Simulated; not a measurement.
# How electrons decay in SiF₂

SiF₂, tetragonal, space group P4₂/mnm (No. 136); a = 5.856 Å and c = 2.506 Å. The states were computed for this cell by PBE. Shown are waves along the normal of the (001) plane, without any component across it: on the right those that travel, on the left how fast the others decay. Energies count from the highest filled level.

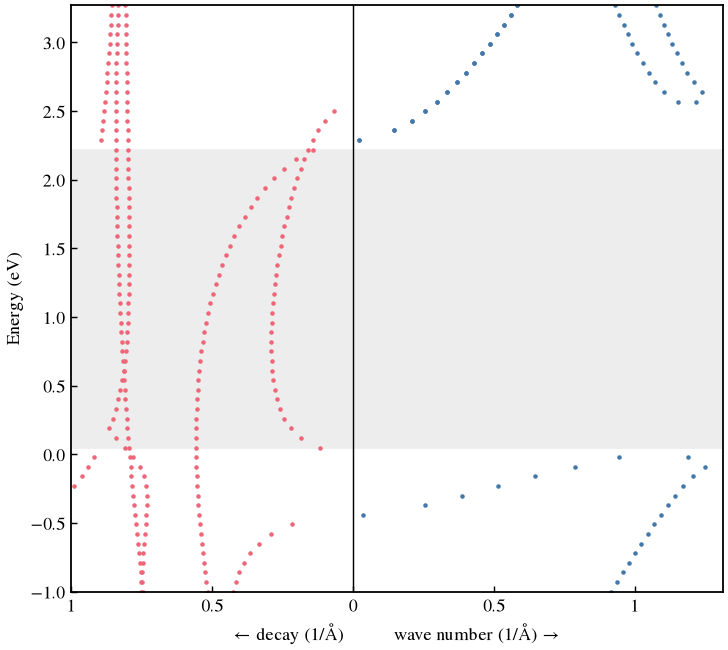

In the shaded range no wave travels along this direction; there every state dies off. The slowest one falls off by a factor e over 3.4 Å where it decays the fastest, 0.8 eV above the lower edge of that range. The chance to tunnel goes with the square of the amplitude: a layer 1.0 nm thick passes of the order of exp(−2 × 0.29 × 10) = 0.003 of the waves at that energy. PBE makes the gap too small as a rule, and with it the decay. The structure is taken as given: this run doesn't tell whether it is the form that the compound takes at room conditions.

Run time: 63 s on 2 threads of Arm Neoverse V1, shared host (SCF and transmission, PBE, SiF2, 6 atoms, k-mesh 4×4×10, cutoff 420 eV).
